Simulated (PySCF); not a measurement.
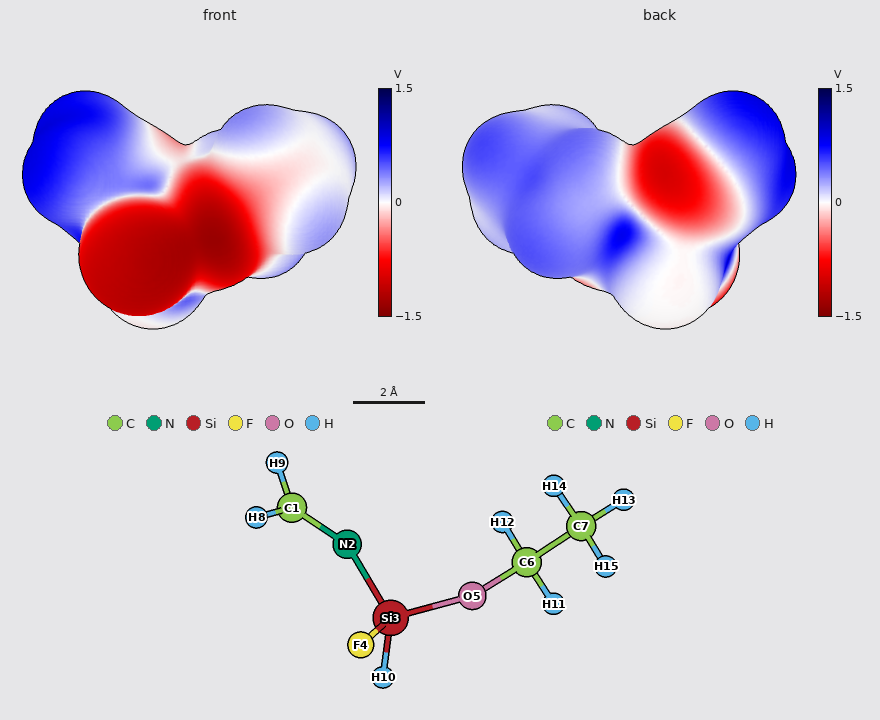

Figure. C3H8FNOSi. The molecular electrostatic potential painted on the density surface at 0.001 e/bohr³, seen from the front and from behind; red is negative and blue positive. The bare structure is drawn below in the same view.

Geometry: GFN2-xTB.

Computed with PBE0/pcSseg-1, SCF density, gas phase, non-relativistic in PySCF 2.14.0.

Input file:

```
{"job": {"kind": "nmr", "xc": "PBE0", "basis": "pcSseg-1"}, "charge": 0, "multiplicity": 1}
C      2.835492     0.876251     0.737678
N      1.820417     0.166413     0.885969
Si     1.082557    -1.123178     0.014051
F      1.717858    -1.470051    -1.421100
O     -0.403179    -0.701910    -0.423396
C     -1.455489    -0.174050     0.338717
C     -2.418816     0.565581    -0.576694
H      3.538084     0.790893    -0.095848
H      3.059472     1.642296     1.477749
H      1.196681    -2.303474     0.845818
H     -1.966737    -1.001416     0.845830
H     -1.058508     0.503581     1.101650
H     -3.237435     0.982199     0.003495
H     -1.895763     1.369876    -1.087356
H     -2.819046    -0.115023    -1.323165
```

Run with:

```sh
OMP_NUM_THREADS=1 python probes_run.py task.json out
```

**Describe the electrostatic potential map.**

The most negative region (about −1.3 V) lies over O5, the most positive (about +0.9 V) over C1, Si3, H8 and H9. O5 is a likely acceptor of a hydrogen bond.

**How polar is the molecule by this calculation?**

Its dipole moment is 2.19 D.

Run time: the PBE0/pcSseg-1 NMR shielding run behind this (15 atoms in its input) needed 50 s on one thread of Arm Neoverse N1, with a peak memory of 0.77 GiB. The host was shared with other jobs, which can slow a run.
